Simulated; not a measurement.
# Si63 defect cell: single point and relaxing the atoms, part 2 of 2

The task, for Si63 defect cell: 2 runs in a chain (single point and relaxing the atoms).

unnamed code; DFT HSE06, scalar-relativistic, plane waves, PAW.

**3. Relaxing the atoms**

It takes the final geometry of step 2.

Input file input.yaml:

```yaml
crystal:
  lattice:
    - [10.940434, 0.0, 0.0]
    - [0.0, 10.940434, 0.0]
    - [0.0, 0.0, 10.940434]
  atoms:
    - { symbol: Si, position: [0.74653, 0.24653, 0.00029] }
    - { symbol: Si, position: [0.746568, 0.000238, 0.246559] }
    - { symbol: Si, position: [0.0, 0.0, 0.0] }
    - { symbol: Si, position: [0.25347, 0.24653, 0.99971] }
    - { symbol: Si, position: [0.5, 0.5, 0.0] }
    - { symbol: Si, position: [0.74653, 0.75347, 0.99971] }
    - { symbol: Si, position: [0.253432, 0.999762, 0.246559] }
    - { symbol: Si, position: [0.500238, 0.246568, 0.246559] }
    - { symbol: Si, position: [0.749623, 0.499807, 0.249615] }
    - { symbol: Si, position: [0.5, 0.0, 0.5] }
    - { symbol: Si, position: [0.749638, 0.249638, 0.499819] }
    - { symbol: Si, position: [0.746568, 0.999762, 0.753441] }
    - { symbol: Si, position: [0.0, 0.5, 0.0] }
    - { symbol: Si, position: [0.25347, 0.75347, 0.00029] }
    - { symbol: Si, position: [0.999807, 0.249623, 0.249615] }
    - { symbol: Si, position: [0.250377, 0.500193, 0.249615] }
    - { symbol: Si, position: [0.499762, 0.753432, 0.246559] }
    - { symbol: Si, position: [0.0, 0.0, 0.5] }
    - { symbol: Si, position: [0.250362, 0.249638, 0.500181] }
    - { symbol: Si, position: [0.5, 0.5, 0.5] }
    - { symbol: Si, position: [0.749638, 0.750362, 0.500181] }
    - { symbol: Si, position: [0.253432, 0.000238, 0.753441] }
    - { symbol: Si, position: [0.499762, 0.246568, 0.753441] }
    - { symbol: Si, position: [0.749623, 0.500193, 0.750385] }
    - { symbol: Si, position: [0.000193, 0.750377, 0.249615] }
    - { symbol: Si, position: [0.0, 0.5, 0.5] }
    - { symbol: Si, position: [0.250362, 0.750362, 0.499819] }
    - { symbol: Si, position: [0.000193, 0.249623, 0.750385] }
    - { symbol: Si, position: [0.250377, 0.499807, 0.750385] }
    - { symbol: Si, position: [0.500238, 0.753432, 0.753441] }
    - { symbol: Si, position: [0.999807, 0.750377, 0.750385] }
    - { symbol: Si, position: [0.616343, 0.116343, 0.11642] }
    - { symbol: Si, position: [0.873808, 0.373808, 0.125022] }
    - { symbol: Si, position: [0.873797, 0.125033, 0.373803] }
    - { symbol: Si, position: [0.125546, 0.12482, 0.12479] }
    - { symbol: Si, position: [0.37518, 0.374454, 0.12479] }
    - { symbol: Si, position: [0.62482, 0.625546, 0.12479] }
    - { symbol: Si, position: [0.874454, 0.87518, 0.12479] }
    - { symbol: Si, position: [0.375187, 0.124813, 0.374465] }
    - { symbol: Si, position: [0.625033, 0.373797, 0.373803] }
    - { symbol: Si, position: [0.874935, 0.625065, 0.37491] }
    - { symbol: Si, position: [0.624813, 0.124813, 0.625535] }
    - { symbol: Si, position: [0.874935, 0.374935, 0.62509] }
    - { symbol: Si, position: [0.874454, 0.12482, 0.87521] }
    - { symbol: Si, position: [0.126192, 0.626192, 0.125022] }
    - { symbol: Si, position: [0.383657, 0.883657, 0.11642] }
    - { symbol: Si, position: [0.125065, 0.374935, 0.37491] }
    - { symbol: Si, position: [0.374967, 0.626203, 0.373803] }
    - { symbol: Si, position: [0.624813, 0.875187, 0.374465] }
    - { symbol: Si, position: [0.126203, 0.125033, 0.626197] }
    - { symbol: Si, position: [0.374967, 0.373797, 0.626197] }
    - { symbol: Si, position: [0.625033, 0.626203, 0.626197] }
    - { symbol: Si, position: [0.873797, 0.874967, 0.626197] }
    - { symbol: Si, position: [0.383657, 0.116343, 0.88358] }
    - { symbol: Si, position: [0.62482, 0.374454, 0.87521] }
    - { symbol: Si, position: [0.873808, 0.626192, 0.874978] }
    - { symbol: Si, position: [0.126203, 0.874967, 0.373803] }
    - { symbol: Si, position: [0.125065, 0.625065, 0.62509] }
    - { symbol: Si, position: [0.375187, 0.875187, 0.625535] }
    - { symbol: Si, position: [0.126192, 0.373808, 0.874978] }
    - { symbol: Si, position: [0.37518, 0.625546, 0.87521] }
    - { symbol: Si, position: [0.616343, 0.883657, 0.88358] }
    - { symbol: Si, position: [0.125546, 0.87518, 0.87521] }
scf:
  occupations: { method: gaussian, width: 0.02 }
output:
  forces: true
  stress: false
  eigenvalues: true
hamiltonian:
  xc: hse06
kpoints:
  mp_grid: { grid: [2, 2, 2], shift: [0.5, 0.5, 0.5] }
relax:
  f_tol: 0.04
  adjacent_minimum: "off"
  escape_saddle: false
```

The run is started by

```bash
$ dft run input.yaml --threads 8 --pin off --max-ram 24576MiB --backend cpu --events-out ev --progress --plain --runs-dir out
```

Output:

```text
Warning: RAYON_NUM_THREADS=8 ignored (pool sized by the plan → 8); use --threads N
Engine: dft, x86_64-unknown-linux-gnu
Pseudopotentials: kind: paw
Pseudopotential: Si, paw, valence charge 4, recommended cutoff 420 eV (normal), Si.paw
Functional definition: HSE06
  parameter a = 0.25
  parameter omega = 0.11/bohr
  exchange = pbe_x - a*pbe_x_sr(omega) + a*exact_x_sr(omega)
  correlation = pbe_c
Crystal: 63 atoms, lattice volume = 1309.494 Å³
Basis set: ecut = 420 eV, 25677 PW (Γ), exchange–correlation on 150×150×150 points (8 copies of the dense FFT grid, shifted against one another)
Bands: 189, of which v1, the nominal top of the filled ones, is band 126 counted from 1 (125 counted from 0)
Symmetry: 8 space group operations
Space group: P-42m (ITA 111), of the structure as read, at distance tolerance 1.1e-4 Å
k-points: 1 of 8 (time reversal used)
Non-local potential: Si, projectors of the file, l = 0: 2, l = 1: 2, l = 2: 2
PAW form: soft (Blöchl's): semilocal exchange-correlation on the pseudo side does not see the compensation charge
PAW frozen core: Si, regenerated for the run's functional, and the local potential with it (the file was generated under x = pbe(κ = 0.804, μ = 0.2195149727645171), c = pbe(β = 0.06672455060314922))
PAW one-centre angular grid: Si, 110 points (default); XC on 64 Gauss nodes
Initial density: superposition of atomic densities (neutral atoms: chi_scale 0, normalization atom), corrected by the library's trained network
Initial wavefunctions: pseudopotential atomic-orbital guess
Functional: x = pbe(κ = 0.804, μ = 0.2195149727645171), c = pbe(β = 0.06672455060314922), warm-up for x = pbe(κ = 0.804, μ = 0.2195149727645171) + 0.25 (exact − pbe) at short range (hse, ω = 0.20786987370883472 Å⁻¹), c = pbe(β = 0.06672455060314922); HSE06 as pw.x's `hse` composes it (authors' and Libxc's form: `xc: wpbeh`)
SCF iter   1: F=—  HF=-40052.345149 eV  |F-HF|=—  |Δ(HF+E_count)|=         —  Δρ=2.26e-3  dr2=2.11e-1  ethr=1.77e-3  ⟨swp⟩=19.0  Hψ=1125  notcnv=0
preconditioner: auto → none  [insulator: Δε(μ)=0.553 eV  Ē_g=7.680 eV  σ=0.020 eV  W_gap=1.00  n_scr=202 (ndim 8)  ℏωp=16.3 eV  f_vac=0.000  D(μ)=0.00/eV (n_scr^D=0)]
SCF iter   2: F=—  HF=-40052.315991 eV  |F-HF|=—  |Δ(HF+E_count)|=   2.92e-2  Δρ=9.92e-4  dr2=4.16e-2  ethr=8.37e-5  ⟨swp⟩=11.0  Hψ=557  notcnv=0
SCF iter   3: F=—  HF=-40052.313210 eV  |F-HF|=—  |Δ(HF+E_count)|=   2.78e-3  Δρ=4.79e-4  dr2=9.99e-3  ethr=1.65e-5  ⟨swp⟩=7.0  Hψ=504  notcnv=0
SCF iter   4: F=—  HF=-40052.312481 eV  |F-HF|=—  |Δ(HF+E_count)|=   7.29e-4  Δρ=2.12e-4  dr2=1.11e-3  ethr=3.97e-6  ⟨swp⟩=3.0  Hψ=318  notcnv=0
iter 5 solved again at ethr=3.29e-8 eV; its pass at ethr=4.39e-7 eV (dr2=8.29e-5 eV) is discarded
SCF iter   5: F=—  HF=-40052.312621 eV  |F-HF|=—  |Δ(HF+E_count)|=   1.40e-4  Δρ=6.05e-5  dr2=8.62e-5  ethr=3.29e-8  ⟨swp⟩=4.0  Hψ=752  notcnv=0
SCF iter   6: F=—  HF=-40052.312628 eV  |F-HF|=—  |Δ(HF+E_count)|=   7.07e-6  Δρ=1.98e-5  dr2=6.61e-6  ethr=3.29e-8  ⟨swp⟩=3.0  Hψ=352  notcnv=0
SCF iter   7: F=—  HF=-40052.312631 eV  |F-HF|=—  |Δ(HF+E_count)|=   3.20e-6  Δρ=4.67e-6  dr2=4.27e-7  ethr=2.62e-9  ⟨swp⟩=4.0  Hψ=383  notcnv=0
SCF iter   8: F=—  HF=-40052.312631 eV  |F-HF|=—  |Δ(HF+E_count)|=   2.70e-7  Δρ=1.75e-6  dr2=1.74e-7  ethr=1.69e-10  ⟨swp⟩=3.0  Hψ=412  notcnv=0
SCF iter   9: F=-40052.312631 eV  HF=-40052.312631 eV  |F-HF|=9.50e-9  |Δ(HF+E_count)|=   1.47e-8  Δρ=6.28e-7  dr2=1.52e-8  ethr=6.90e-11  ⟨swp⟩=3.0  Hψ=317  notcnv=0
SCF 1 converged in 9 iterations: F = -40052.312631 eV  dr2 = 1.52e-8
[... 2 lines left out ...]
Functional: x = pbe(κ = 0.804, μ = 0.2195149727645171) + 0.25 (exact − pbe) at short range (hse, ω = 0.20786987370883472 Å⁻¹), c = pbe(β = 0.06672455060314922); HSE06 as pw.x's `hse` composes it (authors' and Libxc's form: `xc: wpbeh`)
Exchange kernel: α = 0.2500, screened, ω = 0.2079 Å⁻¹, Wigner–Seitz truncation, v(0) = 1046.3765 eV·Å³, q-mesh 2×2×2, nearest image of the exchange supercell L = 21.88 Å, pair-density grid 48×48×48, without the augmentation charges, whose exchange is taken in its separable form (sized by the pseudopotential files, 75×75×75 at the most), smooth part of the exact exchange by density-matrix convolution
Frozen-core exchange: fock
[... 11 lines left out ...]
SCF 2 stopped early in 9 iterations: F = -40081.883286 eV  dr2 = 1.62e-5
  Residual-converged pass: ⟨swp⟩=4.0  Hψ=518  notcnv=0  max |occ|·‖R‖ = 5.7e-6 eV (tolerance 6.7e-6 eV)  dr2=1.62e-5  dr2_onsite=5.51e-8  max |Δocc| = 8.3e-97
hybrid outer 1: dexx = +1.213e-1 eV, tail = 8.87e-5 eV
Exchange kernel: α = 0.2500, screened, ω = 0.2079 Å⁻¹, Wigner–Seitz truncation, v(0) = 1046.3765 eV·Å³, q-mesh 2×2×2, nearest image of the exchange supercell L = 21.88 Å, pair-density grid 48×48×48, without the augmentation charges, whose exchange is taken in its separable form (sized by the pseudopotential files, 75×75×75 at the most), smooth part of the exact exchange by density-matrix convolution
Frozen-core exchange: fock
[... 5 lines left out ...]
SCF 3 converged in 4 iterations: F = -40081.882770 eV  dr2 = 4.59e-8
  Residual-converged pass: ⟨swp⟩=3.0  Hψ=437  notcnv=0  max |occ|·‖R‖ = 5.6e-6 eV (tolerance 6.7e-6 eV)  dr2=5.00e-8  dr2_onsite=2.16e-10  max |Δocc| = 1.2e-98
hybrid outer 2: dexx = +4.046e-6 eV, tail = 1.06e-7 eV, Δε = 8.96e-4 eV (about 3.57e-5 eV left of the loop's levels), ΔF = 6.72e-4 eV/Å (tail 2.30e-4)
relax step   1: F+E_penalty+E_count = -40081.88277083 eV  Δ(F+E_penalty+E_count) = +0.000e0 eV  max|allowed force component| = 1.032e-1 eV/Å  Δτ_max = 0.0000 Å  (22 SCF iters, accepted)
[... 27 lines left out ...]
relax step   2: F+E_penalty+E_count = -40081.90753055 eV  Δ(F+E_penalty+E_count) = -2.476e-2 eV  max|allowed force component| = 4.519e-2 eV/Å  Δτ_max = 0.0604 Å  (13 SCF iters, accepted)
[... 27 lines left out ...]
relax step   3: F+E_penalty+E_count = -40081.91238899 eV  Δ(F+E_penalty+E_count) = -4.858e-3 eV  max|allowed force component| = 2.737e-2 eV/Å  Δτ_max = 0.0106 Å  (14 SCF iters, accepted)
hybrid SCF converged: 2 outer / 14 inner (+0 warm-up), last move |dexx| = 2.08e-8 eV, tail = 1.15e-8 eV
Stability not checked: this state was not tested for a lower state beside it, because the functional holds exact exchange (a hybrid, or Hartree-Fock), whose exchange loop this test does not read (fock_operator; see scf.lower_state_search)
Free energy (F): -40081.912389 eV
Frozen-core exchange: fock
Harris-Foulkes:  -40081.912389 eV  (|F-HF|=1.33e-9)
Internal energy: -40081.912389 eV  (E = F + TS)
E sigma→0 (E₀):  -40081.912389 eV
Fermi energy:    6.077300 eV
--- Per-component energies (eV) ---
  E_band       = 6.935852
  E_kinetic    = 2511.059469
  E_local      = -1810.384194  (includes V_loc(G=0)·N_el)
  E_nonlocal   = 1585.182576
  E_hartree    = 502.674493
  E_xc         = -2822.479779
  E_vxc        = -2389.996659  (∫ρ·V_xc dr)
  E_exx        = -346.880807  (= α·E_x^exact, valence–valence)
  E_paw        = -32614.873070  (= ΣΔE_a)
  E_vpaw       = -200.513126  (= ΣTr[D̂ρ^β])
  E_aug_tail   = 0.000405  (compensation charges beyond the density's cutoff)
  E_ewald      = -7082.487152
  E_core_change = -3.724329  (= ΣΔE_core)
  E_smearing   = -0.000000  (= −TS)
  E_closure    = -0.000000  (closes the sum)
  Σ components = -40081.912389   (vs F -40081.912389, Δ=0.00e0)
--- Forces (eV/Å), atoms counted from 1 ---
  atom   1  Si    -0.01757311    -0.01757311     0.02737127
  atom   2  Si    -0.01758576     0.02691396    -0.01775956
  atom   3  Si    -0.00000000     0.00000000     0.00000000
  atom   4  Si     0.01757311    -0.01757311    -0.02737127
  atom   5  Si    -0.00000000     0.00000000     0.00000000
  atom   6  Si    -0.01757311     0.01757311    -0.02737127
  atom   7  Si     0.01758576    -0.02691396    -0.01775956
  atom   8  Si     0.02691396    -0.01758576    -0.01775956
  atom   9  Si    -0.00128612    -0.00034159    -0.00127385
  atom  10  Si    -0.00000000     0.00000000     0.00000000
  atom  11  Si    -0.00113620    -0.00113620    -0.00017806
  atom  12  Si    -0.01758576    -0.02691396     0.01775956
  atom  13  Si    -0.00000000     0.00000000     0.00000000
  atom  14  Si     0.01757311     0.01757311     0.02737127
  atom  15  Si    -0.00034159    -0.00128612    -0.00127385
  atom  16  Si     0.00128612     0.00034159    -0.00127385
  atom  17  Si    -0.02691396     0.01758576    -0.01775956
  atom  18  Si    -0.00000000     0.00000000     0.00000000
  atom  19  Si     0.00113620    -0.00113620     0.00017806
  atom  20  Si     0.00000000     0.00000000     0.00000000
  atom  21  Si    -0.00113620     0.00113620     0.00017806
  atom  22  Si     0.01758576     0.02691396     0.01775956
  atom  23  Si    -0.02691396    -0.01758576     0.01775956
  atom  24  Si    -0.00128612     0.00034159     0.00127385
  atom  25  Si     0.00034159     0.00128612    -0.00127385
  atom  26  Si    -0.00000000     0.00000000     0.00000000
  atom  27  Si     0.00113620     0.00113620    -0.00017806
  atom  28  Si     0.00034159    -0.00128612     0.00127385
  atom  29  Si     0.00128612    -0.00034159     0.00127385
  atom  30  Si     0.02691396     0.01758576     0.01775956
  atom  31  Si    -0.00034159     0.00128612     0.00127385
  atom  32  Si     0.02213353     0.02213353     0.02142852
  atom  33  Si     0.00248006     0.00248006    -0.01826989
  atom  34  Si     0.00242287    -0.01796584     0.00243329
  atom  35  Si     0.00067408    -0.00262117    -0.00280166
  atom  36  Si     0.00262117    -0.00067408    -0.00280166
  atom  37  Si    -0.00262117     0.00067408    -0.00280166
  atom  38  Si    -0.00067408     0.00262117    -0.00280166
  atom  39  Si     0.00283162    -0.00283162    -0.00075294
  atom  40  Si    -0.01796584     0.00242287     0.00243329
  atom  41  Si     0.00065216    -0.00065216     0.00049260
  atom  42  Si    -0.00283162    -0.00283162     0.00075294
  atom  43  Si     0.00065216     0.00065216    -0.00049260
  atom  44  Si    -0.00067408    -0.00262117     0.00280166
  atom  45  Si    -0.00248006    -0.00248006    -0.01826989
  atom  46  Si    -0.02213353    -0.02213353     0.02142852
  atom  47  Si    -0.00065216     0.00065216     0.00049260
  atom  48  Si     0.01796584    -0.00242287     0.00243329
  atom  49  Si    -0.00283162     0.00283162    -0.00075294
  atom  50  Si    -0.00242287    -0.01796584    -0.00243329
  atom  51  Si     0.01796584     0.00242287    -0.00243329
  atom  52  Si    -0.01796584    -0.00242287    -0.00243329
  atom  53  Si     0.00242287     0.01796584    -0.00243329
  atom  54  Si    -0.02213353     0.02213353    -0.02142852
  atom  55  Si    -0.00262117    -0.00067408     0.00280166
  atom  56  Si     0.00248006    -0.00248006     0.01826989
  atom  57  Si    -0.00242287     0.01796584     0.00243329
  atom  58  Si    -0.00065216    -0.00065216    -0.00049260
  atom  59  Si     0.00283162     0.00283162     0.00075294
  atom  60  Si    -0.00248006     0.00248006     0.01826989
  atom  61  Si     0.00262117     0.00067408     0.00280166
  atom  62  Si     0.02213353    -0.02213353    -0.02142852
  atom  63  Si     0.00067408     0.00262117     0.00280166
  max |Σ_I F_I| component: 2.64e-16 eV/Å
--- Band table (eV) ---
[... 1 line left out ...]
--- Relaxed structure (3 steps of the walk, 3 accepted, 0 SCFs on fresh bases) ---
  F+E_penalty+E_count = -40081.91238899 eV   max|allowed force component| = 2.737e-2 eV/Å
  atoms:
    - { symbol: Si, position: [0.7476252734780866, 0.24762527347808644, -0.00046435082791691237] }
    - { symbol: Si, position: [0.7476403849509263, -0.00047057798502758756, 0.24764860439128594] }
    - { symbol: Si, position: [-1.0696558874653701e-20, -1.1640372893005267e-20, 2.7527908868593544e-20] }
    - { symbol: Si, position: [0.2523747265219135, 0.24762527347808644, 1.0004643508279167] }
    - { symbol: Si, position: [0.49999999999999994, 0.49999999999999994, 2.7527908868593544e-20] }
    - { symbol: Si, position: [0.7476252734780866, 0.7523747265219133, 1.0004643508279167] }
    - { symbol: Si, position: [0.25235961504907345, 1.0004705779850276, 0.24764860439128594] }
    - { symbol: Si, position: [0.4995294220149723, 0.2476403849509265, 0.24764860439128594] }
    - { symbol: Si, position: [0.7497795277887072, 0.49978943845054014, 0.24977610146937657] }
    - { symbol: Si, position: [0.49999999999999994, -1.1640372893005267e-20, 0.49999999999999994] }
    - { symbol: Si, position: [0.7497813749286422, 0.24978137492864222, 0.4997797293085723] }
    - { symbol: Si, position: [0.7476403849509263, 1.0004705779850276, 0.752351395608714] }
    - { symbol: Si, position: [-1.0696558874653349e-20, 0.49999999999999994, 2.7527908868593544e-20] }
    - { symbol: Si, position: [0.2523747265219135, 0.7523747265219133, -0.00046435082791691237] }
    - { symbol: Si, position: [0.9997894384505402, 0.24977952778870724, 0.24977610146937657] }
    - { symbol: Si, position: [0.25022047221129273, 0.5002105615494598, 0.24977610146937657] }
    - { symbol: Si, position: [0.5004705779850276, 0.7523596150490736, 0.24764860439128594] }
    - { symbol: Si, position: [-1.0696558874653514e-20, -1.1640372893005267e-20, 0.49999999999999994] }
    - { symbol: Si, position: [0.2502186250713577, 0.24978137492864222, 0.5002202706914276] }
    - { symbol: Si, position: [0.49999999999999994, 0.49999999999999994, 0.49999999999999994] }
    - { symbol: Si, position: [0.7497813749286422, 0.7502186250713576, 0.5002202706914276] }
    - { symbol: Si, position: [0.25235961504907345, -0.00047057798502758756, 0.752351395608714] }
    - { symbol: Si, position: [0.5004705779850276, 0.2476403849509265, 0.752351395608714] }
    - { symbol: Si, position: [0.7497795277887072, 0.5002105615494598, 0.7502238985306233] }
    - { symbol: Si, position: [0.0002105615494597315, 0.7502204722112927, 0.24977610146937657] }
    - { symbol: Si, position: [-1.0696558874653666e-20, 0.49999999999999994, 0.49999999999999994] }
    - { symbol: Si, position: [0.2502186250713577, 0.7502186250713576, 0.4997797293085723] }
    - { symbol: Si, position: [0.0002105615494597315, 0.24977952778870724, 0.7502238985306233] }
    - { symbol: Si, position: [0.25022047221129273, 0.49978943845054014, 0.7502238985306233] }
    - { symbol: Si, position: [0.4995294220149723, 0.7523596150490736, 0.752351395608714] }
    - { symbol: Si, position: [0.9997894384505402, 0.7502204722112927, 0.7502238985306233] }
    - { symbol: Si, position: [0.620103521636124, 0.120103521636124, 0.12013863711022514] }
    - { symbol: Si, position: [0.8741319981322505, 0.37413199813225045, 0.12525200717904253] }
    - { symbol: Si, position: [0.8741412333180599, 0.1252543500774213, 0.3741358605552146] }
    - { symbol: Si, position: [0.12512485840554569, 0.12494347628908098, 0.12494526420469024] }
    - { symbol: Si, position: [0.37505652371091897, 0.3748751415944542, 0.12494526420469024] }
    - { symbol: Si, position: [0.624943476289081, 0.6251248584055458, 0.12494526420469024] }
    - { symbol: Si, position: [0.874875141594454, 0.875056523710919, 0.12494526420469024] }
    - { symbol: Si, position: [0.3750499460769214, 0.12495005392307859, 0.37488773108727247] }
    - { symbol: Si, position: [0.6252543500774211, 0.3741412333180601, 0.3741358605552146] }
    - { symbol: Si, position: [0.8749816340571767, 0.6250183659428232, 0.37498307719614415] }
    - { symbol: Si, position: [0.6249500539230786, 0.12495005392307859, 0.6251122689127273] }
    - { symbol: Si, position: [0.8749816340571767, 0.3749816340571767, 0.6250169228038558] }
    - { symbol: Si, position: [0.874875141594454, 0.12494347628908098, 0.8750547357953098] }
    - { symbol: Si, position: [0.1258680018677495, 0.6258680018677494, 0.12525200717904253] }
    - { symbol: Si, position: [0.3798964783638759, 0.8798964783638759, 0.12013863711022514] }
    - { symbol: Si, position: [0.1250183659428233, 0.3749816340571767, 0.37498307719614415] }
    - { symbol: Si, position: [0.37474564992257875, 0.6258587666819398, 0.3741358605552146] }
    - { symbol: Si, position: [0.6249500539230786, 0.8750499460769215, 0.37488773108727247] }
    - { symbol: Si, position: [0.12585876668193985, 0.1252543500774213, 0.6258641394447854] }
    - { symbol: Si, position: [0.37474564992257875, 0.3741412333180601, 0.6258641394447854] }
    - { symbol: Si, position: [0.6252543500774211, 0.6258587666819398, 0.6258641394447854] }
    - { symbol: Si, position: [0.8741412333180599, 0.8747456499225787, 0.6258641394447854] }
    - { symbol: Si, position: [0.3798964783638759, 0.120103521636124, 0.8798613628897748] }
    - { symbol: Si, position: [0.624943476289081, 0.3748751415944542, 0.8750547357953098] }
    - { symbol: Si, position: [0.8741319981322505, 0.6258680018677494, 0.8747479928209574] }
    - { symbol: Si, position: [0.12585876668193985, 0.8747456499225787, 0.3741358605552146] }
    - { symbol: Si, position: [0.1250183659428233, 0.6250183659428232, 0.6250169228038558] }
    - { symbol: Si, position: [0.3750499460769214, 0.8750499460769215, 0.6251122689127273] }
    - { symbol: Si, position: [0.1258680018677495, 0.37413199813225045, 0.8747479928209574] }
    - { symbol: Si, position: [0.37505652371091897, 0.6251248584055458, 0.8750547357953098] }
    - { symbol: Si, position: [0.620103521636124, 0.8798964783638759, 0.8798613628897748] }
    - { symbol: Si, position: [0.12512485840554569, 0.875056523710919, 0.8750547357953098] }
```

Wall time 4.3 min (8 threads of AMD EPYC 9R45 (Zen 5), shared host); peak memory 11 GiB.

Relaxation path:

```
step  energy from step 1 (eV/cell)  largest force component (eV/Å)
   1                        0.0000                          0.1032
   2                       -0.0248                          0.0452
   3                       -0.0296                          0.0274
```

Step 1 is the start.

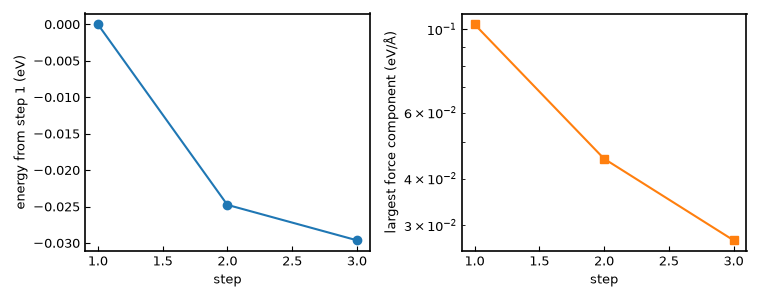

Energy and largest force along the relaxation.

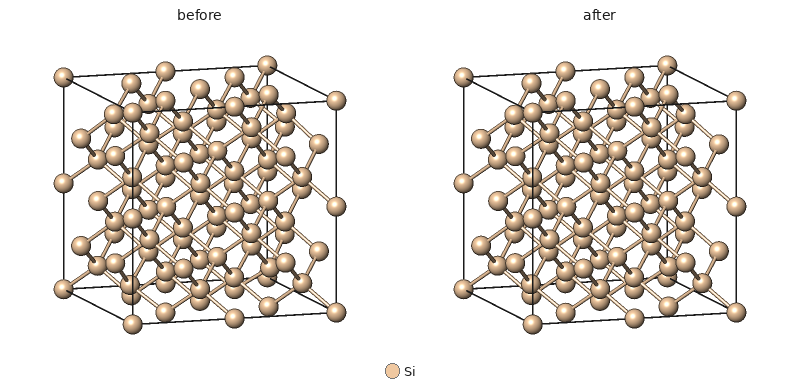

Before and after, at one scale. The change is too small to see at this scale.

**4. Results**

The summary covers parts 1 to 2.

```
step  energy above the lowest (eV)  gap on the mesh (eV)     time
   2                         0.030                  0.58  1.7 min
   3                         0.000                  0.57  4.3 min
```

**Reading.** The values hold for the settings typed; their convergence was not tested in this session.
